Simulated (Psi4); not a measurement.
# C3H7I (SMILES CCCI) at B3LYP/def2-SVP (core potential)

What is the vertical ionisation energy of C3H7I at B3LYP/def2-SVP (core potential)? The job is set up through a QCSchema input.

Program for the calculation: Psi4 1.11.

1 further run of the same task is left out (set aside as unsound or not needed).

### 1 The structure to begin with

The species is C3H7I (11 atoms), meant as a singlet with charge 0. SMILES: `CCCI`. The coordinates come from a PBE0-D4/def2-TZVP relaxation. This is one conformer, not always the lowest.

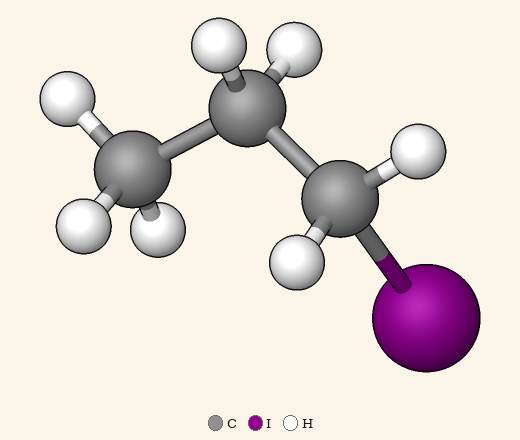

The structure, seen from a chosen angle (carbon grey, iodine purple, hydrogen white).

### 2 A single-point energy at B3LYP/def2-SVP (core potential)

The input, input.json:

```json
{
 "schema_name": "qcschema_input",
 "schema_version": 1,
 "molecule": {
  "schema_name": "qcschema_molecule",
  "schema_version": 2,
  "symbols": ["C", "C", "C", "I", "H", "H", "H", "H", "H", "H", "H"],
  "geometry": [-0.23659371, 2.4556991, -0.25227844, 0.49813181, -0.18160268, -1.10057649, 0.25208947, -2.18357854, 0.91878484, -3.59652676, -2.83099871, 2.06773833, 0.07029781, 3.82631746, -1.76311447, -2.22760916, 2.5363904, 0.2849707, 0.8825021, 3.05077386, 1.37987802, -0.60112188, -0.73548141, -2.76107884, 2.4874465, -0.18878364, -1.69149385, 1.2364478, -1.67316351, 2.65279753, 0.90498984, -4.02436076, 0.27986844],
  "molecular_charge": 0,
  "molecular_multiplicity": 1,
  "fix_symmetry": "c1",
  "fix_com": true,
  "fix_orientation": true
 },
 "driver": "energy",
 "model": {
  "method": "b3lyp",
  "basis": "def2-SVP"
 },
 "keywords": {
  "puream": true,
  "e_convergence": 1e-09,
  "d_convergence": 1e-08,
  "scf_type": "pk",
  "dft_radial_points": 99,
  "dft_spherical_points": 590,
  "scf_properties": ["MAYER_INDICES", "WIBERG_LOWDIN_INDICES", "MULLIKEN_CHARGES"]
 }
}
```

Command:

```console
$ psi4 --qcschema input.json -n 1 --memory 1600MB
```

stdout:

```text
[...]
    !!!  WARNING: ECP capability is in beta. Please check occupations closely.  !!!
[...]
  Running in c1 symmetry.
[...]
  Nuclear repulsion =  189.033418177792129
[...]
  Multiplicity = 1
[...]
  Nalpha       = 25
  Nbeta        = 25
[...]
    Number of basis functions: 103
[...]
   @RKS iter   1:  -415.82700284486401   -2.75752e+00   8.25971e-03 ADIIS/DIIS
[...]
   @RKS iter  12:  -416.24574409511104   -9.09495e-13   2.19889e-09 DIIS
[...]
    Orbital Energies [Eh]
    ---------------------
    Doubly Occupied:
       1A    -10.232065     2A    -10.199694     3A    -10.182139
       4A     -6.828533     5A     -4.855376     6A     -4.840883
       7A     -4.840646     8A     -1.903273     9A     -1.898699
      10A     -1.898485    11A     -1.886192    12A     -1.886188
      13A     -0.805210    14A     -0.716894    15A     -0.654318
      16A     -0.583136    17A     -0.473020    18A     -0.463949
      19A     -0.424960    20A     -0.378937    21A     -0.367150
      22A     -0.357366    23A     -0.325321    24A     -0.251505
      25A     -0.249326
[...]
  @RKS Final Energy:  -416.24574409511104
   => Energetics <=
    Nuclear Repulsion Energy =            189.0334181777921287
    One-Electron Energy =               -1051.8371391358930396
    Two-Electron Energy =                 479.9386297822874781
    DFT Exchange-Correlation Energy =     -33.3806529192976029
    Empirical Dispersion Energy =           0.0000000000000000
    VV10 Nonlocal Energy =                  0.0000000000000000
    Total Energy =                       -416.2457440951110357
[...]
 Multipole Moments:
 ------------------------------------------------------------------------------------
     Multipole            Electronic (a.u.)      Nuclear  (a.u.)        Total (a.u.)
 ------------------------------------------------------------------------------------
 L = 1.  Multiply by 2.5417464519 to convert [e a0] to [Debye]
 Dipole X            :         84.7448615          -84.0784506            0.6664110
 Dipole Y            :         67.6404953          -67.4401681            0.2003273
 Dipole Z            :        -47.7408841           47.4708652           -0.2700188
 Magnitude           :                                                    0.7464213
[...]
  Mulliken Charges: (a.u.)
   Center  Symbol    Alpha    Beta     Spin     Total
       1     C     2.99678  2.99678  0.00000  0.00643
       2     C     2.99456  2.99456  0.00000  0.01089
       3     C     3.07850  3.07850  0.00000 -0.15699
       4     I    12.53690 12.53690  0.00000 -0.07380
       5     H     0.49318  0.49318  0.00000  0.01364
       6     H     0.48647  0.48647  0.00000  0.02706
       7     H     0.49607  0.49607  0.00000  0.00786
       8     H     0.49004  0.49004  0.00000  0.01992
       9     H     0.49372  0.49372  0.00000  0.01256
      10     H     0.46745  0.46745  0.00000  0.06511
      11     H     0.46633  0.46633  0.00000  0.06733
[...]
```

The result, in JSON:

```text
{
 "driver": "energy",
 "model": {
  "method": "b3lyp",
  "basis": "def2-SVP"
 },
 "success": true,
 "return_result": -416.24574409511104,
 "properties": {
  "calcinfo_nbasis": 103,
  "calcinfo_nmo": 103,
  "calcinfo_nalpha": 25,
  "calcinfo_nbeta": 25,
  "calcinfo_natom": 11,
  "nuclear_repulsion_energy": 189.03341817779213,
  "return_energy": -416.24574409511104,
  "scf_one_electron_energy": -1051.837139135893,
  "scf_two_electron_energy": 479.9386297822875,
  "scf_xc_energy": -33.3806529192976,
  "scf_dipole_moment": [0.6664109740877393, 0.2003272546230619, -0.2700188482836907],
  "scf_total_energy": -416.24574409511104,
  "scf_iterations": 12
 }
}
```

It took 20 s on 1 thread of Intel Xeon 6975P-C (Granite Rapids), shared host; peak memory 0.72 GiB.

### 3 The doublet cation: energy and forces at UB3LYP/def2-SVP (core potential)

The input, input.json:

```json
{
 "schema_name": "qcschema_input",
 "schema_version": 1,
 "molecule": {
  "schema_name": "qcschema_molecule",
  "schema_version": 2,
  "symbols": ["C", "C", "C", "I", "H", "H", "H", "H", "H", "H", "H"],
  "geometry": [-0.23659371, 2.4556991, -0.25227844, 0.49813181, -0.18160268, -1.10057649, 0.25208947, -2.18357854, 0.91878484, -3.59652676, -2.83099871, 2.06773833, 0.07029781, 3.82631746, -1.76311447, -2.22760916, 2.5363904, 0.2849707, 0.8825021, 3.05077386, 1.37987802, -0.60112188, -0.73548141, -2.76107884, 2.4874465, -0.18878364, -1.69149385, 1.2364478, -1.67316351, 2.65279753, 0.90498984, -4.02436076, 0.27986844],
  "molecular_charge": 1,
  "molecular_multiplicity": 2,
  "fix_symmetry": "c1"
 },
 "driver": "gradient",
 "model": {
  "method": "b3lyp",
  "basis": "def2-SVP"
 },
 "keywords": {
  "reference": "uks",
  "puream": true,
  "e_convergence": 1e-09,
  "d_convergence": 1e-08,
  "scf_type": "pk",
  "dft_radial_points": 99,
  "dft_spherical_points": 590,
  "maxiter": 100
 }
}
```

Command:

```console
$ psi4 --qcschema input.json -n 1 --memory 1600MB
```

stdout, shortened:

```text
[...]
    !!!  WARNING: ECP capability is in beta. Please check occupations closely.  !!!
[...]
  Running in c1 symmetry.
[...]
  Nuclear repulsion =  189.033418177792129
[...]
  Multiplicity = 2
[...]
  Nalpha       = 25
  Nbeta        = 24
[...]
    Number of basis functions: 103
[...]
   @UKS iter   1:  -415.56735648062431   -2.49836e+00   7.48719e-03 DIIS/ADIIS
[...]
   @UKS iter  23:  -415.89912959076878   -1.20792e-10   3.52603e-09 DIIS
[...]
   @S^2 Observed:                7.519127468E-01
[...]
  @UKS Final Energy:  -415.89912959076878
   => Energetics <=
    Nuclear Repulsion Energy =            189.0334181777921287
    One-Electron Energy =               -1039.9185343431588535
    Two-Electron Energy =                 468.1228940510621896
    DFT Exchange-Correlation Energy =     -33.1369074764642377
    Empirical Dispersion Energy =           0.0000000000000000
    VV10 Nonlocal Energy =                  0.0000000000000000
    Total Energy =                       -415.8991295907687800
[...]
 Multipole Moments:
[...]
  -Total Gradient:
     Atom            X                  Y                   Z
    ------   -----------------  -----------------  -----------------
       1       -0.008107787165     0.000510805682    -0.001296022341
       2        0.008174345200     0.000633871794     0.001838596932
       3       -0.011508125559    -0.018600465643     0.009575709626
       4        0.009427164733     0.003844894401    -0.003791398056
       5        0.000522582387    -0.003625106524     0.003437413330
       6        0.010801666632    -0.000831150399    -0.001875599522
       7       -0.002692315037    -0.003141345359    -0.004401693305
       8        0.001024682833     0.001829875419     0.006125670490
       9       -0.005750231984     0.002590803475     0.000151299951
      10       -0.001903914307     0.002042935313    -0.010229271095
      11        0.000008538576     0.014737061769     0.000466369137
[...]
```

Wall time 61 s (1 thread of Intel Xeon 6975P-C (Granite Rapids), shared host); peak memory 0.73 GiB.

### 4 Outcome

Level: B3LYP/def2-SVP (core potential).

| quantity | value |
| --- | --- |
| singlet C3H7I: total energy | -416.24574 Eh |
| singlet C3H7I: dipole moment | 1.90 D |
| singlet C3H7I: HOMO energy | -6.78 eV |
| singlet C3H7I: LUMO energy | -0.66 eV |
| singlet C3H7I: HOMO–LUMO gap | 6.12 eV |
| doublet cation: total energy | -415.89913 Eh |
| doublet cation: HOMO energy (highest over α and β) | -13.64 eV |
| doublet cation: LUMO energy (lowest over α and β) | -12.03 eV |
| doublet cation: ⟨S²⟩ | 0.752 |
| doublet cation: largest force on an atom | 1.228 eV/Å |
| vertical ionisation energy (to the doublet cation) | 9.432 eV |

What this shows: Removing an electron at fixed nuclei costs 9.43 eV (910 kJ/mol). The negative HOMO energy of the first species, 6.78 eV, lies 2.65 eV below that difference. Mulliken charges (singlet C3H7I) run from -0.16 on C3 to +0.07 on H11.
